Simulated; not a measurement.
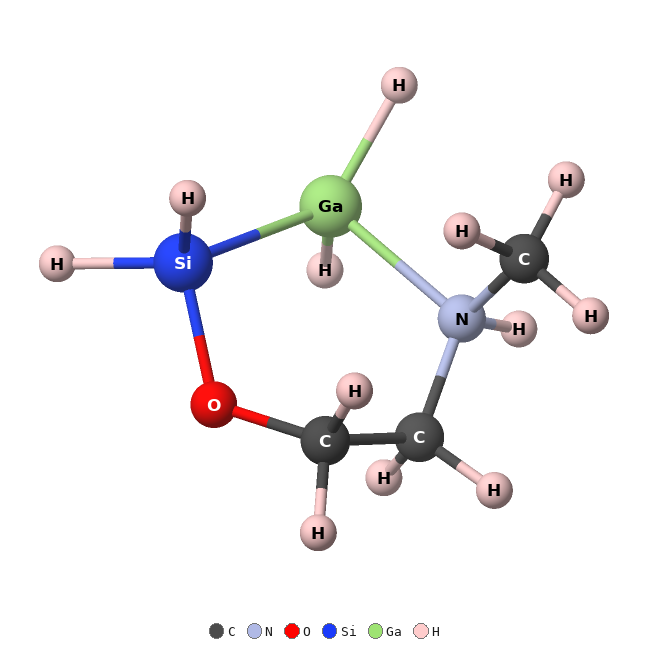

The structure as it stands in the input.

Input file:

```yaml
crystal:
  periodic: [false, false, false]
  atoms:
    - {symbol: C, position_ang: [-1.857462, -0.421509, 0.215392]}
    - {symbol: N, position_ang: [-0.535993, -0.996913, -0.044725]}
    - {symbol: C, position_ang: [0.061023, -0.549224, -1.319171]}
    - {symbol: C, position_ang: [0.395472, 0.931394, -1.396257]}
    - {symbol: O, position_ang: [1.519442, 1.311819, -0.660439]}
    - {symbol: Si, position_ang: [1.501770, 1.373276, 1.019221]}
    - {symbol: Ga, position_ang: [0.764772, -0.824202, 1.671133]}
    - {symbol: H, position_ang: [-2.305184, -0.933302, 1.065900]}
    - {symbol: H, position_ang: [-1.759122, 0.631574, 0.478086]}
    - {symbol: H, position_ang: [-2.514737, -0.510003, -0.656700]}
    - {symbol: H, position_ang: [-0.639131, -2.004534, -0.107153]}
    - {symbol: H, position_ang: [0.979147, -1.121867, -1.469839]}
    - {symbol: H, position_ang: [-0.630154, -0.783157, -2.140309]}
    - {symbol: H, position_ang: [-0.483086, 1.535800, -1.124895]}
    - {symbol: H, position_ang: [0.602409, 1.147637, -2.449711]}
    - {symbol: H, position_ang: [0.587289, 2.501302, 1.405223]}
    - {symbol: H, position_ang: [2.877566, 1.808062, 1.383382]}
    - {symbol: H, position_ang: [1.737879, -2.025129, 1.318261]}
    - {symbol: H, position_ang: [-0.301901, -1.071014, 2.812592]}
basis:
  gaussian: {orbitals: def2-SVP}
hamiltonian: {xc: {name: BLYP}}
md: {timestep: 1 fs, n_steps: 30, ensemble: nvt_langevin, temperature: 1500, initial_velocities: maxwell_boltzmann, friction: 0.01, seed: 255}
```

Command:

```sh
dft run in.yaml --threads 2 --pin off --events-out ev --progress --plain --max-ram 32768MiB --backend cuda --devices 0, --max-vram 18GiB
```

What the program printed (its end):

```
mean field -67081.89376723 eV, -2465.2141262050 hartree, gradient 1.1e-5 eV, S^2 0.000000; 0 other end points of the search recorded, 0 dependent functions left out
the calculation of the forces begins
reference -67081.89419517 eV, -2465.2141419317 hartree; 45, 45 occupied and 135, 135 virtual orbitals, 2036 factors
2036 factors; their error is unknown
mean field -67081.89376723 eV, -2465.2141262050 hartree, gradient 3.0e-5 eV, S^2 0.000000; 1 other end points of the search recorded, 0 dependent functions left out
the calculation of the forces begins
reference -67081.89419517 eV, -2465.2141419317 hartree; 45, 45 occupied and 135, 135 virtual orbitals, 2036 factors
md step    30: t =    30.00 fs  T =   945.0 K  F+E_penalty+E_count = -67081.89376723 eV  E_kin = 2.320978 eV  (34 SCF iters)
Total energy: -67081.89419517 eV, -2465.2141419317 hartree
Atom 0 at    -1.957431    -0.606711    -0.119050 Å, force    -0.930785     2.389275     1.720213 eV/Å
Atom 1 at    -0.558371    -1.064450    -0.065133 Å, force    -0.627226     0.456639    -1.008399 eV/Å
Atom 2 at     0.256824    -0.654127    -1.405185 Å, force    -1.319396     0.523983     0.632305 eV/Å
Atom 3 at     0.596441     0.964687    -1.401484 Å, force    -0.137429    -0.280393     0.995003 eV/Å
Atom 4 at     1.665946     1.451757    -0.549918 Å, force     0.067273    -1.037988    -1.055992 eV/Å
Atom 5 at     1.705562     1.331523     1.226507 Å, force    -1.771145     0.649263    -1.886237 eV/Å
Atom 6 at     0.709958    -0.807207     1.728511 Å, force    -0.148077    -0.790428     0.912410 eV/Å
Atom 7 at    -2.449792    -0.316061     0.896817 Å, force     1.061940    -0.611891    -0.869965 eV/Å
Atom 8 at    -1.897331     0.417469    -0.622706 Å, force    -0.971750    -1.253550    -0.240762 eV/Å
Atom 9 at    -2.551538    -1.471965    -0.466461 Å, force    -0.541056     0.705698    -0.869751 eV/Å
Atom 10 at    -0.790054    -2.064921    -0.104606 Å, force     1.395535    -0.403268    -0.027313 eV/Å
Atom 11 at     0.992693    -1.379333    -1.063883 Å, force     1.778739     0.199926    -1.402884 eV/Å
Atom 12 at    -0.252334    -0.941914    -2.457250 Å, force     0.630820     0.327665     2.241897 eV/Å
Atom 13 at    -0.281321     1.544457    -0.987597 Å, force    -0.340977    -0.691702    -0.537876 eV/Å
Atom 14 at     0.636113     1.285669    -2.512162 Å, force     0.733881    -0.285172     1.263804 eV/Å
Atom 15 at     0.505435     2.275177     1.538952 Å, force     0.344271    -0.297014     0.240938 eV/Å
Atom 16 at     2.839985     2.186407     1.564084 Å, force     0.867012     0.055952     0.289165 eV/Å
Atom 17 at     1.410751    -2.352459     1.713782 Å, force    -0.465082     0.963505     0.009059 eV/Å
Atom 18 at    -0.452153    -0.299808     2.816099 Å, force     0.373451    -0.620501    -0.405615 eV/Å
Dipole moment:    -0.636066    -0.447515    -0.698710 e Å
```

Self-consistency was reached.

Time and hardware: the run behind this (19 atoms in its input) took 66 s of wall time on one NVIDIA H100 GPU, with 2 threads of AMD EPYC 7R13. The host and GPU were shared, so the time is rough. The program was a development build.
